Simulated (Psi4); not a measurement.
# SiH2F2 (SMILES F[SiH2]F) at wB97X-V/aug-cc-pVDZ

What is the vertical ionisation energy of SiH2F2 at wB97X-V/aug-cc-pVDZ? 

Program for the calculation: Psi4 1.11.

## 1. Starting point

The species is SiH2F2 (5 atoms), meant as a singlet with charge 0. SMILES: `F[SiH2]F`. The shape is that of a PBE0-D4/def2-TZVP optimisation.

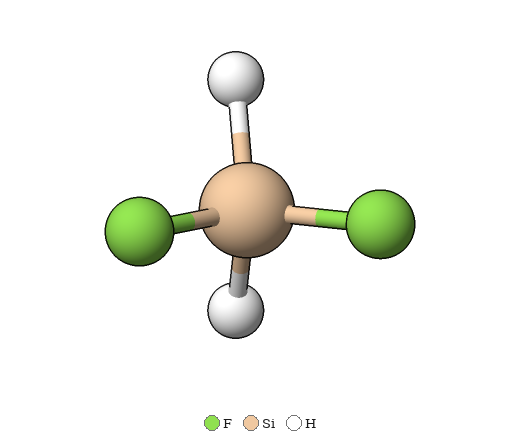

Viewed from a chosen angle; fluorine green, silicon light orange, hydrogen white.

## 2. The energy at wB97X-V/aug-cc-pVDZ

f2h2si.in

```
memory 2200 mb

molecule m {
  0 1
  F     -1.079010     0.538200     0.980720
  Si    -0.005220    -0.000540    -0.054090
  F      1.247630    -0.520590     0.766910
  H     -0.590470    -1.138740    -0.786300
  H      0.427070     1.121680    -0.907250
  symmetry c1
}

set globals {
  basis aug-cc-pVDZ
  puream true
  e_convergence 1e-09
  d_convergence 1e-08
  scf_type pk
  dft_radial_points 99
  dft_spherical_points 590
}

e, wfn = energy('wb97x-v', return_wfn=True)
```

On the command line:

```sh
$ psi4 -n 1 f2h2si.in f2h2si.out
```

f2h2si.out:

```text
[...]
  Running in c1 symmetry.
[...]
  Nuclear repulsion =  118.741930693433218
[...]
  Multiplicity = 1
[...]
  Nalpha       = 17
  Nbeta        = 17
[...]
    Number of basis functions: 91
[...]
   @RKS iter   1:  -490.32037885388223   -5.61023e-01   5.23041e-03 ADIIS/DIIS
[...]
   @RKS iter  10:  -490.39654792930969   -1.81899e-12   5.40787e-09 DIIS
[...]
    Orbital Energies [Eh]
    ---------------------
    Doubly Occupied:
       1A    -66.253008     2A    -24.794397     3A    -24.794395
       4A     -5.483349     5A     -3.836472     6A     -3.834055
       7A     -3.830855     8A     -1.350901     9A     -1.331475
      10A     -0.712484    11A     -0.620488    12A     -0.605080
      13A     -0.600491    14A     -0.557657    15A     -0.544324
      16A     -0.530203    17A     -0.454580
[...]
  @RKS Final Energy:  -490.39654792930969
   => Energetics <=
    Nuclear Repulsion Energy =            118.7419306934332184
    One-Electron Energy =                -916.8786931945959395
    Two-Electron Energy =                 338.8424099785070780
    DFT Exchange-Correlation Energy =     -31.2445409792677573
    Empirical Dispersion Energy =           0.0000000000000000
    VV10 Nonlocal Energy =                  0.1423455726137162
    Total Energy =                       -490.3965479293096905
[...]
 Multipole Moments:
 ------------------------------------------------------------------------------------
     Multipole            Electronic (a.u.)      Nuclear  (a.u.)        Total (a.u.)
 ------------------------------------------------------------------------------------
 L = 1.  Multiply by 2.5417464519 to convert [e a0] to [Debye]
 Dipole X            :          0.2527994           -0.3127915           -0.0599922
 Dipole Y            :          0.0264119           -0.0326621           -0.0062502
 Dipole Z            :          2.6202197           -3.2418887           -0.6216690
 Magnitude           :                                                    0.6245883
[...]
```

Wall time 57 s (1 thread of Intel Xeon 6975P-C (Granite Rapids), shared host); peak memory 1.2 GiB.

## 3. The doublet cation at the same level

f2h2si.dat

```
memory 2200 MB

molecule geom {
  1 2
  F     -1.079010     0.538200     0.980720
  Si    -0.005220    -0.000540    -0.054090
  F      1.247630    -0.520590     0.766910
  H     -0.590470    -1.138740    -0.786300
  H      0.427070     1.121680    -0.907250
  symmetry c1
}

set {
  reference            uks
  puream               true
  e_convergence        1e-09
  d_convergence        1e-08
  scf_type             pk
  dft_radial_points    99
  dft_spherical_points 590
  maxiter              100
}

result, w = energy('wb97x-v/aug-cc-pVDZ', return_wfn=True)
```

On the command line:

```sh
$ psi4 f2h2si.dat f2h2si.out -n 1
```

f2h2si.out:

```text
[...]
  Running in c1 symmetry.
[...]
  Nuclear repulsion =  118.741930693433218
[...]
  Multiplicity = 2
[...]
  Nalpha       = 17
  Nbeta        = 16
[...]
    Number of basis functions: 91
[...]
   @UKS iter   1:  -489.83523040526472   -7.58741e-02   4.92227e-03 ADIIS/DIIS
[...]
   @UKS iter  12:  -489.92480410214972   -1.42109e-11   7.02579e-09 DIIS
[...]
   @S^2 Observed:                7.624788958E-01
[...]
    Orbital Energies [Eh]
    ---------------------
    Alpha Occupied:
       1A    -66.564440     2A    -25.071943     3A    -25.071942
       4A     -5.793371     5A     -4.145346     6A     -4.144372
       7A     -4.142808     8A     -1.620048     9A     -1.600249
      10A     -1.008645    11A     -0.892921    12A     -0.883360
      13A     -0.881772    14A     -0.829331    15A     -0.818257
      16A     -0.804060    17A     -0.787020
    Alpha Virtual:
      18A     -0.167478    19A     -0.160584    20A     -0.128987
      21A     -0.089501    22A     -0.083755    23A     -0.074083
      24A     -0.046471    25A     -0.040869    26A     -0.007050
[...]
  @UKS Final Energy:  -489.92480410214972
   => Energetics <=
    Nuclear Repulsion Energy =            118.7419306934332184
    One-Electron Energy =                -907.1843642753317454
    Two-Electron Energy =                 329.4185157383800515
    DFT Exchange-Correlation Energy =     -31.0399948494749047
    Empirical Dispersion Energy =           0.0000000000000000
    VV10 Nonlocal Energy =                  0.1391085908436590
    Total Energy =                       -489.9248041021497215
[...]
 Multipole Moments:
 ------------------------------------------------------------------------------------
     Multipole            Electronic (a.u.)      Nuclear  (a.u.)        Total (a.u.)
 ------------------------------------------------------------------------------------
 L = 1.  Multiply by 2.5417464519 to convert [e a0] to [Debye]
 Dipole X            :          0.1272610           -0.3127915           -0.1855305
 Dipole Y            :          0.0132873           -0.0326621           -0.0193748
 Dipole Z            :          1.3190777           -3.2418887           -1.9228109
 Magnitude           :                                                    1.9318382
[...]
```

It took 68 s on 1 thread of Intel Xeon 6975P-C (Granite Rapids), shared host; peak memory 1.2 GiB.

## 4. Results

Level: wB97X-V/aug-cc-pVDZ.

```
                                          quantity          value
                      singlet SiH2F2: total energy  -490.39655 Eh
                     singlet SiH2F2: dipole moment         1.59 D
                       singlet SiH2F2: HOMO energy      -12.37 eV
                       singlet SiH2F2: LUMO energy        1.20 eV
                     singlet SiH2F2: HOMO–LUMO gap       13.57 eV
                      doublet cation: total energy  -489.92480 Eh
doublet cation: HOMO energy (highest over α and β)      -21.42 eV
 doublet cation: LUMO energy (lowest over α and β)      -13.29 eV
                              doublet cation: ⟨S²⟩          0.762
vertical ionisation energy (to the doublet cation)      12.837 eV
```

Removing an electron at fixed nuclei costs 12.84 eV (1239 kJ/mol). The negative HOMO energy of the first species, 12.37 eV, lies 0.47 eV below that difference.
